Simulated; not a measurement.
## Molecular dynamics of WHClF4

System: WHClF4.
Method: RHF/def2-SVP.

One setting was made poor on purpose. It belongs to a series of runs on one base structure; here: dynamics from the start. Figures and captions count atoms from 1; the log counts them from 0 in places.

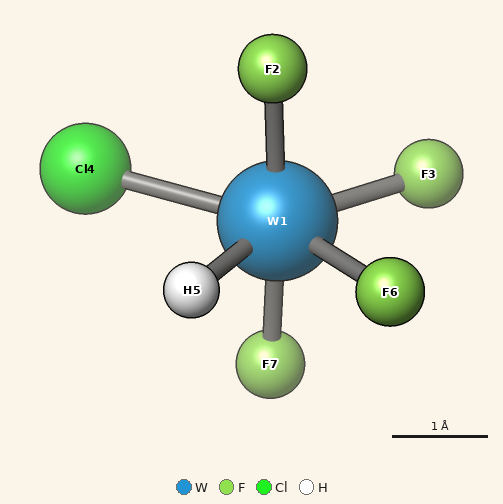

The starting structure (ball-and-stick view, seen at a tilt; atoms are numbered from 1 in the order of the input). Sticks mark near contacts.

**Key numbers**

| quantity | value |
| --- | --- |
| outcome | finished |
| mean temperature over the second half | 1052 K |
| trajectory | 40 steps, 100 fs |
| ensemble | nvt_langevin |
| temperature in the input | 1500.0 K |
| time step | 2.5 fs |
| potential energy (last step) | −25138.8579 eV |
| mean-field energy (last step) | −25138.8579 eV |
| largest force (length of the vector) (last step) | 5.121 eV/Å |
| hardware | 2 threads of Intel Xeon (Granite Rapids), 32 GiB of memory available, shared host |
| wall time | 52 s (CPU time 100 s) |
| peak memory | 0.26 GiB |

A deliberately poor setting: time step. So short a trajectory is not equilibrated. The logged temperature at the start can lie below the typed one, since it is counted over all degrees of freedom.

**Input**
```yaml
crystal:
  periodic: [false, false, false]
  atoms:
    - { symbol: W, position_ang: [0.114503, 0.109415, 0.0] }
    - { symbol: F, position_ang: [0.140916, 0.215086, 1.819127] }
    - { symbol: F, position_ang: [1.893543, -0.450807, 0.0] }
    - { symbol: Cl, position_ang: [-0.435738, 2.312302, 0.0] }
    - { symbol: H, position_ang: [-1.545634, -0.138308, 0.0] }
    - { symbol: F, position_ang: [-0.178507, -1.722773, 0.0] }
    - { symbol: F, position_ang: [0.140916, 0.215086, -1.819127] }
basis:
  gaussian: { orbitals: def2-SVP }
hamiltonian:
  xc: hf
md:
  timestep: 2.5
  n_steps: 40
  ensemble: nvt_langevin
  temperature: 1500.0
  initial_velocities: maxwell_boltzmann
  seed: 916851
  friction: 0.001
```

Launch command:
```bash
dft run input.yaml --threads 2 --pin off --max-ram 3072MiB --backend cpu --events-out ev --progress --plain --runs-dir out
```

**The program's output**
```
Engine: dft, x86_64-unknown-linux-gnu
Functional definition: HF
  exchange = exact_x
  correlation = 0
1134 factors; integrals over basis functions are off by at most 2.2e-4 eV
mean field evaluation 1: about -25129.5873 eV, gradient 7.0e1 eV
mean field evaluation 2: about -25129.8131 eV, gradient 7.0e1 eV
mean field evaluation 4: about -25139.4357 eV, gradient 3.5e0 eV
mean field evaluation 8: about -25139.5366 eV, gradient 5.6e-1 eV
mean field evaluation 16: about -25113.7200 eV, gradient 5.7e1 eV
mean field -25139.53981631 eV, -923.8610480573 hartree, gradient 1.5e-5 eV, S^2 0.000000; 0 other end points of the search recorded, 0 dependent functions left out
the calculation of the forces begins
reference -25139.53981631 eV, -923.8610480573 hartree; 34, 34 occupied and 77, 77 virtual orbitals, 1134 factors
md step     0: t =     0.00 fs  T =  1285.7 K  F+E_penalty+E_count = -25139.53981631 eV  E_kin = 1.163340 eV  (50 SCF iters)
these checks for a lower state are left out or cut short: starts, cluster_reference, orbital_swaps, neighbouring_geometries, increment
1134 factors; integrals over basis functions are off by at most 3.4e-4 eV
mean field -25139.33420313 eV, -923.8534919122 hartree, gradient 2.3e-5 eV, S^2 0.000000; 0 other end points of the search recorded, 0 dependent functions left out
[... from here on the field's lines of each further geometry are left out, up to the last ...]
md step     1: t =     2.50 fs  T =  1128.8 K  F+E_penalty+E_count = -25139.33420313 eV  E_kin = 1.021372 eV  (44 SCF iters)
md step     2: t =     5.00 fs  T =   827.4 K  F+E_penalty+E_count = -25139.05146102 eV  E_kin = 0.748651 eV  (46 SCF iters)
md step     3: t =     7.50 fs  T =   712.2 K  F+E_penalty+E_count = -25138.91787438 eV  E_kin = 0.644368 eV  (44 SCF iters)
md step     4: t =    10.00 fs  T =   540.1 K  F+E_penalty+E_count = -25138.76110020 eV  E_kin = 0.488700 eV  (43 SCF iters)
md step     5: t =    12.50 fs  T =   734.8 K  F+E_penalty+E_count = -25138.90170197 eV  E_kin = 0.664876 eV  (44 SCF iters)
md step     6: t =    15.00 fs  T =   961.3 K  F+E_penalty+E_count = -25139.15420011 eV  E_kin = 0.869826 eV  (44 SCF iters)
md step     7: t =    17.50 fs  T =  1036.6 K  F+E_penalty+E_count = -25139.14420391 eV  E_kin = 0.937905 eV  (44 SCF iters)
md step     8: t =    20.00 fs  T =   994.4 K  F+E_penalty+E_count = -25139.15124274 eV  E_kin = 0.899760 eV  (45 SCF iters)
md step     9: t =    22.50 fs  T =   955.4 K  F+E_penalty+E_count = -25139.12928088 eV  E_kin = 0.864503 eV  (49 SCF iters)
md step    10: t =    25.00 fs  T =   691.4 K  F+E_penalty+E_count = -25138.87327996 eV  E_kin = 0.625564 eV  (47 SCF iters)
md step    11: t =    27.50 fs  T =   706.4 K  F+E_penalty+E_count = -25138.87301531 eV  E_kin = 0.639200 eV  (49 SCF iters)
md step    12: t =    30.00 fs  T =   605.2 K  F+E_penalty+E_count = -25138.76264483 eV  E_kin = 0.547595 eV  (49 SCF iters)
md step    13: t =    32.50 fs  T =   479.3 K  F+E_penalty+E_count = -25138.60237571 eV  E_kin = 0.433642 eV  (50 SCF iters)
md step    14: t =    35.00 fs  T =   584.5 K  F+E_penalty+E_count = -25138.66985130 eV  E_kin = 0.528869 eV  (50 SCF iters)
md step    15: t =    37.50 fs  T =   700.0 K  F+E_penalty+E_count = -25138.78400471 eV  E_kin = 0.633336 eV  (47 SCF iters)
md step    16: t =    40.00 fs  T =   868.2 K  F+E_penalty+E_count = -25138.85359369 eV  E_kin = 0.785603 eV  (45 SCF iters)
md step    17: t =    42.50 fs  T =  1202.4 K  F+E_penalty+E_count = -25139.17612245 eV  E_kin = 1.087945 eV  (44 SCF iters)
md step    18: t =    45.00 fs  T =  1207.3 K  F+E_penalty+E_count = -25139.20509664 eV  E_kin = 1.092368 eV  (46 SCF iters)
md step    19: t =    47.50 fs  T =  1118.4 K  F+E_penalty+E_count = -25139.08221979 eV  E_kin = 1.011922 eV  (45 SCF iters)
md step    20: t =    50.00 fs  T =   997.2 K  F+E_penalty+E_count = -25138.96288575 eV  E_kin = 0.902319 eV  (43 SCF iters)
md step    21: t =    52.50 fs  T =   769.4 K  F+E_penalty+E_count = -25138.75488381 eV  E_kin = 0.696153 eV  (69 SCF iters)
md step    22: t =    55.00 fs  T =   703.9 K  F+E_penalty+E_count = -25138.69123991 eV  E_kin = 0.636916 eV  (44 SCF iters)
md step    23: t =    57.50 fs  T =   942.9 K  F+E_penalty+E_count = -25138.89618385 eV  E_kin = 0.853120 eV  (43 SCF iters)
md step    24: t =    60.00 fs  T =  1107.7 K  F+E_penalty+E_count = -25139.00793620 eV  E_kin = 1.002244 eV  (43 SCF iters)
md step    25: t =    62.50 fs  T =  1245.1 K  F+E_penalty+E_count = -25139.12719694 eV  E_kin = 1.126574 eV  (46 SCF iters)
md step    26: t =    65.00 fs  T =  1333.9 K  F+E_penalty+E_count = -25139.22063081 eV  E_kin = 1.206959 eV  (44 SCF iters)
md step    27: t =    67.50 fs  T =  1073.2 K  F+E_penalty+E_count = -25139.02157586 eV  E_kin = 0.971076 eV  (45 SCF iters)
md step    28: t =    70.00 fs  T =   975.2 K  F+E_penalty+E_count = -25138.89118257 eV  E_kin = 0.882359 eV  (47 SCF iters)
md step    29: t =    72.50 fs  T =   935.3 K  F+E_penalty+E_count = -25138.83306852 eV  E_kin = 0.846285 eV  (45 SCF iters)
md step    30: t =    75.00 fs  T =   893.3 K  F+E_penalty+E_count = -25138.72963068 eV  E_kin = 0.808233 eV  (48 SCF iters)
md step    31: t =    77.50 fs  T =   946.0 K  F+E_penalty+E_count = -25138.79028763 eV  E_kin = 0.855971 eV  (47 SCF iters)
md step    32: t =    80.00 fs  T =   986.5 K  F+E_penalty+E_count = -25138.81693345 eV  E_kin = 0.892611 eV  (45 SCF iters)
md step    33: t =    82.50 fs  T =   949.0 K  F+E_penalty+E_count = -25138.74812565 eV  E_kin = 0.858714 eV  (45 SCF iters)
md step    34: t =    85.00 fs  T =  1032.3 K  F+E_penalty+E_count = -25138.84761353 eV  E_kin = 0.934036 eV  (45 SCF iters)
md step    35: t =    87.50 fs  T =  1034.8 K  F+E_penalty+E_count = -25138.84735726 eV  E_kin = 0.936273 eV  (45 SCF iters)
md step    36: t =    90.00 fs  T =  1177.4 K  F+E_penalty+E_count = -25138.95260794 eV  E_kin = 1.065359 eV  (45 SCF iters)
md step    37: t =    92.50 fs  T =  1416.0 K  F+E_penalty+E_count = -25139.15017888 eV  E_kin = 1.281235 eV  (44 SCF iters)
md step    38: t =    95.00 fs  T =  1340.2 K  F+E_penalty+E_count = -25139.10366834 eV  E_kin = 1.212620 eV  (42 SCF iters)
md step    39: t =    97.50 fs  T =  1233.4 K  F+E_penalty+E_count = -25139.00397423 eV  E_kin = 1.116021 eV  (44 SCF iters)
the calculation of the forces begins
reference -25138.85794898 eV, -923.8359898952 hartree; 34, 34 occupied and 77, 77 virtual orbitals, 1134 factors
1134 factors; integrals over basis functions are off by at most 3.9e-4 eV
mean field evaluation 416: about -25129.3156 eV, gradient 7.0e1 eV
mean field -25138.85794898 eV, -923.8359898952 hartree, gradient 2.1e-5 eV, S^2 0.000000; 1 other end points of the search recorded, 0 dependent functions left out
the calculation of the forces begins
reference -25138.85794898 eV, -923.8359898952 hartree; 34, 34 occupied and 77, 77 virtual orbitals, 1134 factors
md step    40: t =   100.00 fs  T =   991.3 K  F+E_penalty+E_count = -25138.85794898 eV  E_kin = 0.896943 eV  (69 SCF iters)
```

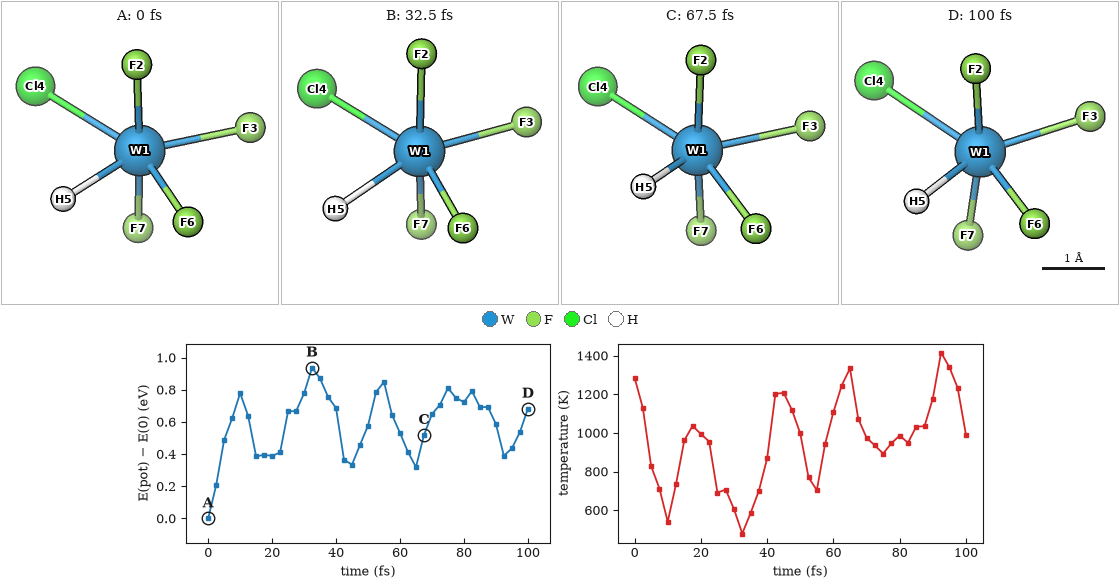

Frames of the molecular dynamics (ball-and-stick, seen at a tilt) above the curves, on which the letters mark them. The trajectory kept here has 41 frames over 100 fs. The temperature starts at 1286 K, ranges from 479 to 1416 K and averages 1052 K over the second half. The potential energy ends 0.682 eV above its first value. After an unweighted best fit of the last frame on the first, the root-mean-square displacement is 0.19 Å.

```
Total energy: -25138.85794898 eV, -923.8359898952 hartree
Atom 0 at     0.195884     0.134074    -0.053514 Å, force    -0.020048    -1.240478     1.902766 eV/Å
Atom 1 at    -0.278044    -0.172526     1.600769 Å, force    -1.630077    -0.774644     3.664517 eV/Å
Atom 2 at     1.927009    -0.053901     0.655282 Å, force    -0.346961     0.512147    -0.798298 eV/Å
Atom 3 at    -0.955379     2.168370     0.246190 Å, force     0.583854    -0.821696    -0.526818 eV/Å
Atom 4 at    -1.178137    -0.773887    -0.484889 Å, force     0.107599     1.110993     0.574557 eV/Å
Atom 5 at     0.562965    -1.643117    -0.481441 Å, force     0.596581    -0.424050    -0.016944 eV/Å
Atom 6 at     0.394080     0.482859    -1.731636 Å, force     0.709053     1.637728    -4.799780 eV/Å
Dipole moment:    -0.229928     0.285906    -0.188247 e Å
```

**Trajectory as extended XYZ (Å, eV, eV/Å), 14 of the 41 frames kept, from step=0 to step=40**
```
7
Properties=species:S:1:pos:R:3:forces:R:3 step=0 time_fs=0.0 energy=-25139.53982 temperature=1285.7
W     0.1145    0.1094    0.0000    0.0107   0.0068   0.0000
F     0.1409    0.2151    1.8191   -0.0004   0.0007  -0.0004
F     1.8935   -0.4508    0.0000   -0.0028   0.0011   0.0000
Cl   -0.4357    2.3123    0.0000    0.0012  -0.0034   0.0000
H    -1.5456   -0.1383    0.0000   -0.0085  -0.0001   0.0000
F    -0.1785   -1.7228    0.0000    0.0002  -0.0059   0.0000
F     0.1409    0.2151   -1.8191   -0.0004   0.0007   0.0004
7
Properties=species:S:1:pos:R:3:forces:R:3 step=3 time_fs=7.5 energy=-25138.91787 temperature=712.2
W     0.1110    0.1053    0.0043   -1.0194  -2.0209  -0.7352
F     0.1343    0.1821    1.7253    0.3569   0.3507   5.1557
F     1.9344   -0.3649   -0.0189   -0.5159  -0.2476   0.2677
Cl   -0.4660    2.3008    0.0028   -0.2497   0.3196   0.1486
H    -1.5132   -0.3879    0.1336    0.2112   1.2906  -0.2352
F    -0.2096   -1.7561   -0.0717    1.2464   0.0192  -0.1645
F     0.1892    0.2726   -1.7237   -0.0296   0.2884  -4.4370
7
Properties=species:S:1:pos:R:3:forces:R:3 step=6 time_fs=15.0 energy=-25139.15420 temperature=961.3
W     0.1028    0.0947    0.0045   -0.6944  -1.7790  -0.5743
F     0.1329    0.1619    1.7553    0.4613   0.1724   3.1602
F     1.9655   -0.2871   -0.0359   -0.8384  -0.2812   0.4831
Cl   -0.4967    2.2875    0.0087   -0.1089   0.0445   0.2697
H    -1.5953   -0.1681    0.1727    0.6806   0.1119  -0.3773
F    -0.1983   -1.7856   -0.1416    0.6012   1.6531   0.0195
F     0.2451    0.3387   -1.7331   -0.1015   0.0783  -2.9808
7
Properties=species:S:1:pos:R:3:forces:R:3 step=9 time_fs=22.5 energy=-25139.12928 temperature=955.4
W     0.0950    0.0800    0.0049    1.2416   0.7529  -0.0503
F     0.1479    0.1499    1.8814    0.0052  -0.2299  -2.2358
F     1.9794   -0.2125   -0.0290   -0.8961  -0.3339   0.4343
Cl   -0.5284    2.2817    0.0205    0.1914  -0.5361   0.3027
H    -1.5946    0.0281    0.0403   -0.0506  -0.8439  -0.1292
F    -0.1642   -1.7795   -0.2030    0.0206   1.8883   0.2328
F     0.3032    0.4007   -1.8178   -0.5121  -0.6974   1.4455
7
Properties=species:S:1:pos:R:3:forces:R:3 step=12 time_fs=30.0 energy=-25138.76264 temperature=605.2
W     0.0920    0.0690    0.0051    0.3732   2.7585   0.1327
F     0.1571    0.1270    1.9603   -0.3294  -0.3574  -4.0464
F     1.9760   -0.1531    0.0027   -1.0370  -0.4141   0.1005
Cl   -0.5585    2.2695    0.0313    0.0629  -0.8961   0.3280
H    -1.6474   -0.1822   -0.1737    1.2225   0.1779   0.1505
F    -0.1206   -1.7239   -0.2578    0.3087  -0.2419   0.1966
F     0.3406    0.4401   -1.8732   -0.6010  -1.0269   3.1381
7
Properties=species:S:1:pos:R:3:forces:R:3 step=15 time_fs=37.5 energy=-25138.78401 temperature=700.0
W     0.0956    0.0674    0.0026    1.3516   4.5493   0.6734
F     0.1534    0.0942    1.9383   -0.5021  -0.3425  -3.4438
F     1.9506   -0.1044    0.0456    0.1549  -0.6960  -0.1218
Cl   -0.5877    2.2417    0.0398   -0.2763  -0.4533   0.3376
H    -1.4640   -0.3667   -0.2985   -1.0716   0.6573   0.0205
F    -0.0580   -1.6778   -0.3133    0.8396  -2.8261   0.0047
F     0.3682    0.4572   -1.8502   -0.4962  -0.8887   2.5295
7
Properties=species:S:1:pos:R:3:forces:R:3 step=18 time_fs=45.0 energy=-25139.20510 temperature=1207.3
W     0.1012    0.0809   -0.0001   -2.0477   1.4251  -0.6513
F     0.1222    0.0540    1.8276   -0.4877  -0.2701  -0.1608
F     1.9220   -0.0805    0.0892    1.4338  -0.5272  -0.0613
Cl   -0.6208    2.2067    0.0579   -0.3447   0.4661   0.4252
H    -1.6044   -0.2387   -0.4223    1.1968   0.1270   0.5907
F     0.0353   -1.6948   -0.3731    0.1020  -1.1599   0.3274
F     0.3870    0.4549   -1.7545    0.1475  -0.0609  -0.4699
7
Properties=species:S:1:pos:R:3:forces:R:3 step=22 time_fs=55.0 energy=-25138.69124 temperature=703.9
W     0.1022    0.1047   -0.0051    1.0743  -1.9191  -2.2630
F     0.0553    0.0035    1.7035   -0.4798  -0.4588   5.8867
F     1.9339   -0.0915    0.1502    1.3264  -0.3781   0.2677
Cl   -0.6619    2.1828    0.0953   -0.5175   1.2071   0.3046
H    -1.4829   -0.1945   -0.2351   -1.4039  -1.1571  -0.1524
F     0.1796   -1.7654   -0.4403   -0.7140   1.6210   0.7474
F     0.4164    0.4394   -1.6735    0.7144   1.0850  -4.7910
7
Properties=species:S:1:pos:R:3:forces:R:3 step=25 time_fs=62.5 energy=-25139.12720 temperature=1245.1
W     0.1043    0.1170   -0.0133    0.8566  -4.4675  -1.0343
F    -0.0189   -0.0500    1.7665   -0.0600  -0.0229   1.2542
F     1.9726   -0.1162    0.1994   -1.2234   0.2230   0.2307
Cl   -0.7009    2.1833    0.1257   -0.4869   0.6322   0.0819
H    -1.5383   -0.5979   -0.0878    1.5434   0.9258  -0.0487
F     0.2733   -1.7869   -0.4644   -0.4205   2.3384   0.6455
F     0.4567    0.4561   -1.7428   -0.2092   0.3711  -1.1292
7
Properties=species:S:1:pos:R:3:forces:R:3 step=28 time_fs=70.0 energy=-25138.89118 temperature=975.2
W     0.1124    0.1209   -0.0243    4.9342  -2.0028   0.3314
F    -0.0987   -0.1078    1.8610    0.4045   0.5665  -2.4778
F     1.9765   -0.1379    0.2600   -1.9555   0.5876   0.2352
Cl   -0.7491    2.1973    0.1512   -0.2740  -0.1350  -0.0859
H    -1.1983   -0.7621    0.0421   -1.8535  -0.1404  -0.1330
F     0.3560   -1.7472   -0.4544   -0.2147   1.4653   0.0127
F     0.4948    0.4855   -1.8443   -1.0410  -0.3412   2.1173
7
Properties=species:S:1:pos:R:3:forces:R:3 step=31 time_fs=77.5 energy=-25138.79029 temperature=946.0
W     0.1314    0.1193   -0.0360    0.8456  -1.3336   0.9934
F    -0.1673   -0.1470    1.8949    0.7836   0.8064  -3.4686
F     1.9293   -0.1518    0.3341   -0.6692   0.9919   0.4894
Cl   -0.8072    2.2112    0.1800    0.2635  -0.9395  -0.2443
H    -1.3560   -0.7284    0.0663    0.6831   0.8502  -0.3901
F     0.4391   -1.6754   -0.4324   -0.8263   0.1190  -0.4880
F     0.5021    0.5031   -1.8946   -1.0803  -0.4943   3.1082
7
Properties=species:S:1:pos:R:3:forces:R:3 step=34 time_fs=85.0 energy=-25138.84761 temperature=1032.3
W     0.1559    0.1157   -0.0463   -1.2101   2.7465   1.1319
F    -0.2072   -0.1641    1.8408    0.6301   0.6088  -2.7900
F     1.8773   -0.1379    0.4249    1.8787   0.9683   1.1590
Cl   -0.8636    2.2124    0.2032    0.7008  -1.2214  -0.3543
H    -1.4337   -0.4207   -0.0637    0.2189  -0.8083  -0.2045
F     0.5150   -1.6074   -0.4192   -1.5733  -2.0646  -1.0591
F     0.4826    0.5045   -1.8655   -0.6451  -0.2292   2.1170
7
Properties=species:S:1:pos:R:3:forces:R:3 step=37 time_fs=92.5 energy=-25139.15018 temperature=1416.0
W     0.1788    0.1215   -0.0524   -2.3564   1.9486   2.1284
F    -0.2360   -0.1695    1.7146   -0.2160   0.1085   0.0600
F     1.8763   -0.1046    0.5336    1.9130   0.7976   0.6692
Cl   -0.9147    2.1955    0.2278    0.7657  -1.0760  -0.4317
H    -1.4128   -0.4713   -0.2456    0.6994  -0.4098  -0.0273
F     0.5537   -1.5983   -0.4357   -0.9733  -2.0935  -0.9180
F     0.4357    0.4892   -1.7811    0.1676   0.7247  -1.4806
7
Properties=species:S:1:pos:R:3:forces:R:3 step=40 time_fs=100.0 energy=-25138.85795 temperature=991.3
W     0.1959    0.1341   -0.0535   -0.0200  -1.2405   1.9028
F    -0.2780   -0.1725    1.6008   -1.6301  -0.7746   3.6645
F     1.9270   -0.0539    0.6553   -0.3470   0.5121  -0.7983
Cl   -0.9554    2.1684    0.2462    0.5839  -0.8217  -0.5268
H    -1.1781   -0.7739   -0.4849    0.1076   1.1110   0.5746
F     0.5630   -1.6431   -0.4814    0.5966  -0.4240  -0.0169
F     0.3941    0.4829   -1.7316    0.7091   1.6377  -4.7998
```
